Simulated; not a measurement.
# Run report: NaMoH2, single-point calculation

System: NaMoH2 (4 atoms in the cell).
Method: DFT, PBE, paw_fr, spin-orbit coupling.

The structure was made by a generator, so it may or may not be a known phase.

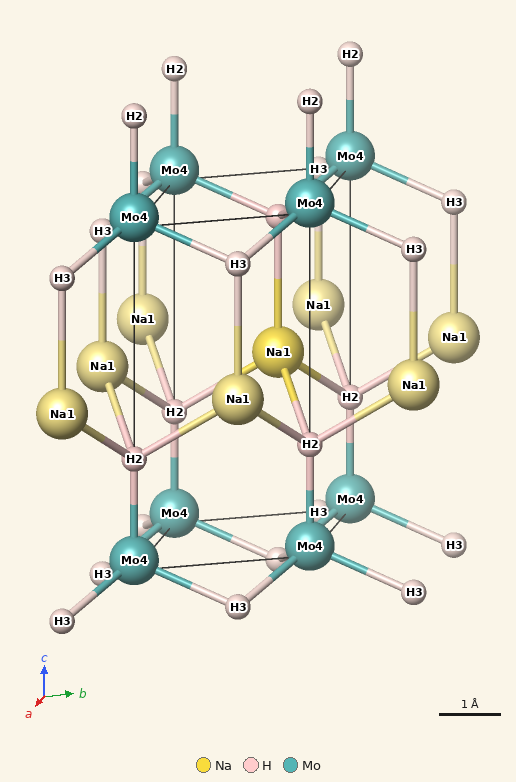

Fig. 1: The structure as given in the input (ball-and-stick view of the cell of the calculation, seen slightly off an axis; neighbours outside the cell are drawn fainter; atoms are numbered from 1 in the order of the input). Near neighbours in the crystal (not all of them lie inside the picture): Na has 4 H at 2.07 to 2.30 Å; H has 1 Mo at 1.72 Å and 3 Na at 2.07 Å; H has 3 Mo at 1.87 Å and 1 Na at 2.30 Å; Mo has 4 H at 1.72 to 1.87 Å.

## Input file
```yaml
crystal:
  lattice:
    - [3.019499026, 0.0, 0.0]
    - [-1.509749513, 2.6149628633, 0.0]
    - [0.0, 0.0, 5.8295821511]
  atoms:
    - { symbol: Na, position: [0.3333333333, 0.6666666667, 0.5169541153] }
    - { symbol: H, position: [0.0, 0.0, 0.3248091287] }
    - { symbol: H, position: [0.3333333333, 0.6666666667, 0.911345655] }
    - { symbol: Mo, position: [0.0, 0.0, 0.029093131] }
  symmetry: { detect: false }
basis:
  ecutwfc: 420
kpoints:
  mp_grid: { grid: [27, 27, 12] }
hamiltonian:
  xc: pbe
  pseudopotentials: { kind: paw_fr }
scf:
  occupations: { method: gaussian, width: 0.1 }
output:
  forces: true
  eigenvalues: true
  stress: true
magnetization:
  noncollinear: true
  spin_orbit: true
```

Machine: 1 thread of Arm Neoverse N1, 60 GiB of memory available, shared host.

Command:
```bash
dft run input.yaml --threads 1 --pin off --max-ram 2560MiB --backend cpu --events-out ev --progress --plain --runs-dir out
```

## What the program printed
```
Engine: dft, aarch64-unknown-linux-gnu
Pseudopotentials: kind: paw_fr
Pseudopotential: Na, paw_fr, valence charge 9, recommended cutoff 420 eV (normal), Na.paw#standard-fr
Pseudopotential: H, paw_fr, valence charge 1, recommended cutoff 420 eV (normal), H.paw#standard-fr
Pseudopotential: Mo, paw_fr, valence charge 14, recommended cutoff 420 eV (normal), Mo.paw#standard-fr
Functional definition: PBE
  parameter kappa = 0.804
  parameter beta = 0.06672455060314922
  exchange = pbe_x(kappa = kappa, mu = beta*pi^2/3)
  correlation = pbe_c(beta = beta)
non-collinear run that drives no moment, with spin-orbit: no starting moment large enough to seed its density (crystal.atoms[].spin), no starting occupations that ask for one, no magnetisation constraint and no magnetic field, so the semilocal B_xc is pinned to zero
name one with --spill-dir DIR, on a local disk that has 7.05 GiB free on top of a fifth of its size, which is kept free (a 1 TiB disk: 211.85 GiB free)
with nothing else changed it takes a maximum of at least 8.81 GiB, with nothing to spare, and 9.69 GiB leaves up to a tenth: --max-ram 9.69GiB where that set the maximum, else more of the term that did, and with no share typed, where 9.69 GiB is over 0.88 of the host's memory or its container's limit, a share of 0.88 or more that holds the maximum too (--max-ram-frac F), where one does; The budget is ten elevenths of this run's memory maximum, which was set by `override`, `--max-ram`. Only more of that lifts it, as far as the next of its terms, where there is one: `probe`, the memory found free on the host or within its container's limit (plus what this process already holds); `hard-limit-fraction`, `--max-ram-frac`'s share of the host's memory or its container's limit, at most the whole. Or run on fewer --threads (every phase holds memory for each worker), or reduce the deck (k-points, bands, cutoff, basis.xc_grid; a resume cannot: its deck is fixed); --dry-run prints the memory plan (there is none under scf.eigensolver.kind: dense, nor of a phonons: deck that is refused for the q-mesh of its integrals; under relax.cell it leaves out what runs after the relaxation; the manual's page Python interface lists what else it leaves out, under The engine at run.memory_plan())
```

## Outcome

| quantity | value |
| --- | --- |
| outcome | refused by the program |
| space group (tolerance 0.01 Å) | P3m1 (156) |

## What went wrong

Settings chosen away from the usual ones: hamiltonian.pseudopotentials set to {"kind": "paw_fr"}; magnetization set to {"noncollinear": true, "spin_orbit": true}; crystal.symmetry set to {"detect": false}; kpoints.mp_grid.grid set to [27, 27, 12] (from [18, 18, 8]). The program refused the input: “memory limit exceeded: the `cold-start seed` phase needs 8.80 GiB against the run's memory maximum of 2.50 GiB; largest carriers: wavefunctions 7.97 GiB, plane-wave basis 0.49 GiB, unmodelled-tail allowance 0.28 GiB, ion tables 0.06 GiB, density 0.00 GiB …”

The run behind this (4 atoms in its input) lasted 6 s of wall time on one thread of Arm Neoverse N1. The machine was shared with other jobs. The program was a development build.
